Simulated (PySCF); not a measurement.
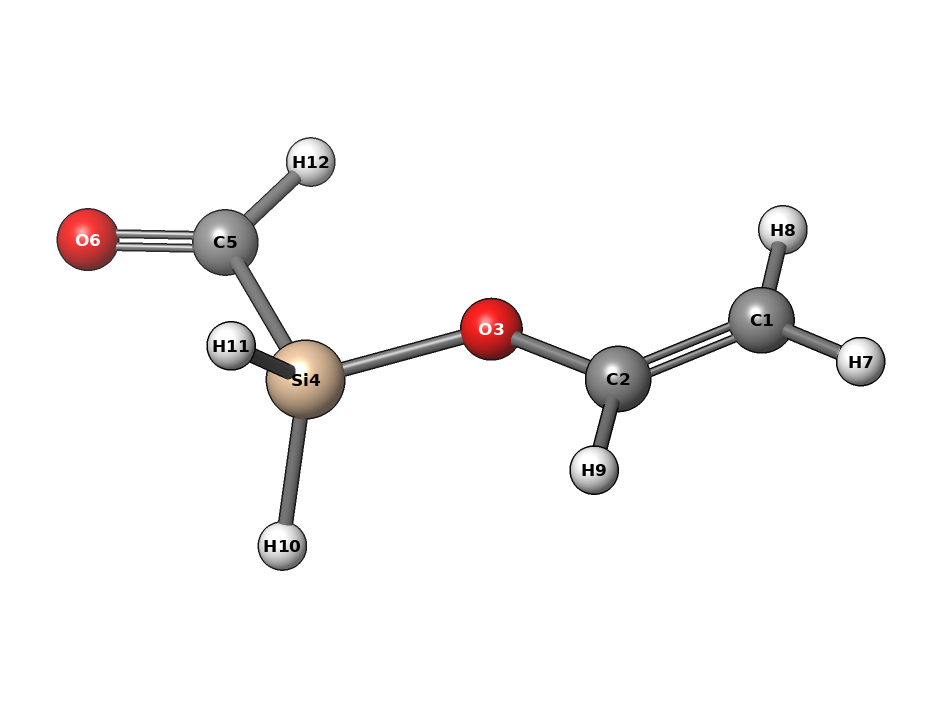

The computed structure is the end point of a GFN2-xTB optimisation. No frequency run is at hand to confirm it as a minimum. Properties computed with B3LYP/pcJ-1 indirect spin-spin coupling, non-relativistic, gas phase (PySCF 2.14.0). Isotopes: 13C, 1H, 17O, 29Si.

Give the spin–spin coupling constants of these pairs, with the number of bonds between them: O3/Si4, Si4/H10, Si4/C5, C2/Si4, Si4/H12, Si4/H9.

```
    pair  bonds apart  J (Hz)
 O3, Si4            1   −26.5
Si4, H10            1  −233.6
 Si4, C5            1   −89.0
 C2, Si4            2     2.4
Si4, H12            2   −52.8
 Si4, H9            3    −3.4
```

The geometry is semi-empirical. Around Si such bond lengths and angles can be off by a tenth of an ångström or more and by several degrees, and values that hang on the shape move with them.

Timing: the B3LYP/pcJ-1 indirect spin-spin coupling run behind this (12 atoms in its input) took 39 s on one thread of Arm Neoverse V1, with a peak memory of 0.92 GiB. The host was shared with other jobs, which can slow a run.
